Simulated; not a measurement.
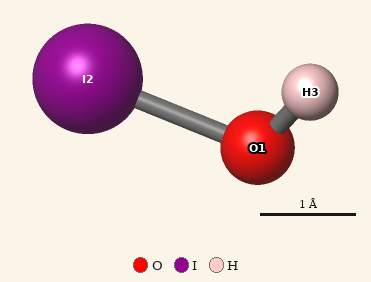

*The structure (ball-and-stick view, seen at a tilt; atoms are numbered from 1 in the order of the input).*

# HIO: single-point calculation

System: HIO.
Method: MP2/def2-TZVP, RHF, core potentials def2-TZVP.

### The program's output
```
Functional definition: HF
  name "HF"
  exchange = exact_x
  correlation = 0
734 factors; integrals over basis functions are off by at most 1.8e-3 eV
mean field evaluation 1: about -10123.8585 eV, gradient 2.8e1 eV
mean field evaluation 2: about -10123.9007 eV, gradient 2.8e1 eV
mean field evaluation 4: about -10125.2085 eV, gradient 2.9e0 eV
mean field evaluation 8: about -10125.2283 eV, gradient 3.6e-4 eV
mean field -10125.22834708 eV, -372.0952786289 hartree, gradient 2.3e-6 eV, S^2 0.000000; 0 other end points of the search recorded, 0 dependent functions left out
5 core orbitals not correlated: weight in the atoms' cores, before any rotation towards them, 1.000 or more for the frozen orbitals, at most 0.000 for the correlated occupied ones
reference -10125.22834708 eV, -372.0952786289 hartree; 12, 12 occupied and 70, 70 virtual orbitals, 734 factors
second order -20.10632527 eV of doubles, -0.00000000 eV of singles
Total energy: -10145.33467235 eV, -372.8341724541 hartree
```

The run was set up as follows.

### Input file
```yaml
crystal:
  periodic: [false, false, false]
  atoms:
    - {symbol: O, position_ang: [-0.721710, -1.350410, -1.448620]}
    - {symbol: I, position_ang: [1.000660, -1.795100, -0.696030]}
    - {symbol: H, position_ang: [-0.998220, -0.473160, -1.104960]}
basis:
  gaussian: {orbitals: def2-TZVP}
correlation: {method: mp2, frozen_orbitals: {H: 0, I: 4, O: 1}}
```

Run as:
```bash
dft run molecule.yaml --threads 1 --pin off --max-ram 2610MiB --events-out events.jsonl --progress --plain --runs-dir runs
```

### Key numbers

```json
{"quantity": "outcome", "value": "converged"}
{"quantity": "total energy", "value": "−372.834172 hartree"}
{"quantity": "SCF energy", "value": "−372.095279 hartree"}
{"quantity": "MP2 energy", "value": "−372.834172 hartree"}
{"quantity": "correlation energy", "value": "−0.738894 hartree"}
{"quantity": "basis functions", "value": "87"}
{"quantity": "SCF solution under orbital rotations", "value": "stable"}
{"quantity": "hardware", "value": "1 thread of Intel Xeon @ 2.70GHz, 189 GiB of memory available, shared host"}
{"quantity": "wall time", "value": "2.1 s"}
{"quantity": "peak memory", "value": "0.13 GiB"}
```
